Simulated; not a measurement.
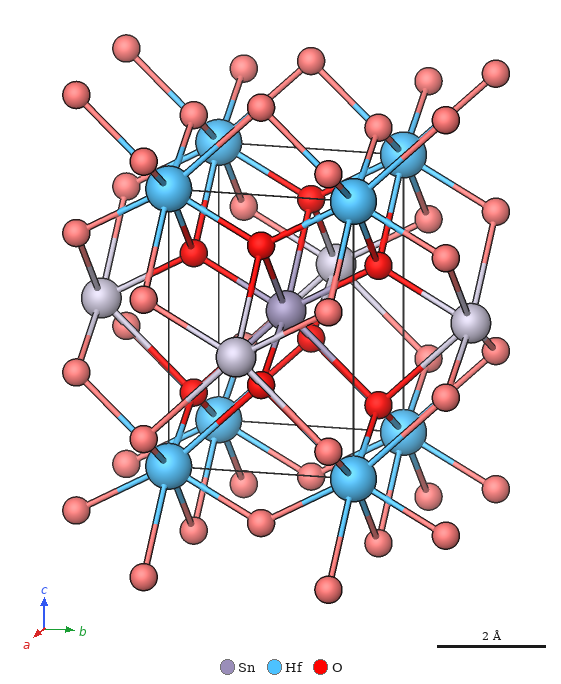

Shown here is a ball-and-stick view of the crystal, taken slightly off an axis. Lines trace the edges of the conventional unit cell. Atoms just outside the outline that bond to atoms inside are added, in fainter colours.

HfSnO4, space group P-4m2 (No. 115), a = 3.564 Å, b = 3.564 Å, c = 5.338 Å, α = 90.00°, β = 90.00°, γ = 90.00°. The model was built from a structure type filled with these elements by a generator (whether the compound takes this form wasn't checked). Earlier steps of the study, as a rule a relaxation of our own, may have changed the cell and positions, so they can lie some per cent off the listed ones. A calculation with the program used it as input.

This one geometry was computed with an electronic-structure code (DFT, plane waves, PAW) at five levels of theory: PBE with spin-orbit coupling, PBE, PBE0, r2SCAN and HSE06. It was relaxed beforehand with r2SCAN.

### Which level gives the highest pressure at this volume, and what does that say about its equilibrium volume?

Highest: PBE with spin-orbit coupling (6.9 GPa) and PBE (7.1 GPa), which points to the largest equilibrium volume. Lowest, with the smallest volume: PBE0 (-1.1 GPa) and HSE06 (-1.1 GPa). Levels within 0.5 GPa of each other can't be told apart.

### How does the band gap change with the level of theory?

PBE: a gap of 2.03 eV, indirect; PBE with spin-orbit coupling: a gap of 2.04 eV, indirect; r2SCAN: a gap of 2.58 eV, indirect; HSE06: a gap of 3.43 eV, indirect; PBE0: a gap of 4.16 eV, indirect.

### Collect the results in a table.

| level | cutoff (eV) | k-mesh of the run's cell | gap (eV) | pressure (GPa) |
| --- | --- | --- | --- | --- |
| PBE with spin-orbit coupling | 420 | 8×8×6 | 2.04 | 6.9 |
| PBE | 420 | 8×8×6 | 2.03 | 7.1 |
| PBE0 | 420 | 4×4×4 | 4.16 | -1.1 |
| r2SCAN | 500 | 8×8×6 | 2.58 | 0.0 |
| HSE06 | 420 | 4×4×4 | 3.43 | -1.1 |

Gaps are taken on the k-mesh, the band path or extra points of each run.

Cost: 5 timed runs behind this (inputs of 6 atoms) took 6 to 40 s of wall time each (median 34 s), on 4 threads of Arm Neoverse V2. For example: PBE band structure, 6 s; r2SCAN single point, 8.8 s; PBE0 single point, 39 s; HSE06 single point, 40 s. Launch command: `dft run input.yaml --threads 4 --pin off --max-ram 6451MiB --backend cpu --events-out ev --progress --plain --runs-dir out`. This isn't a like-for-like benchmark. The hosts were shared, so the times are rough. The program was a development build.
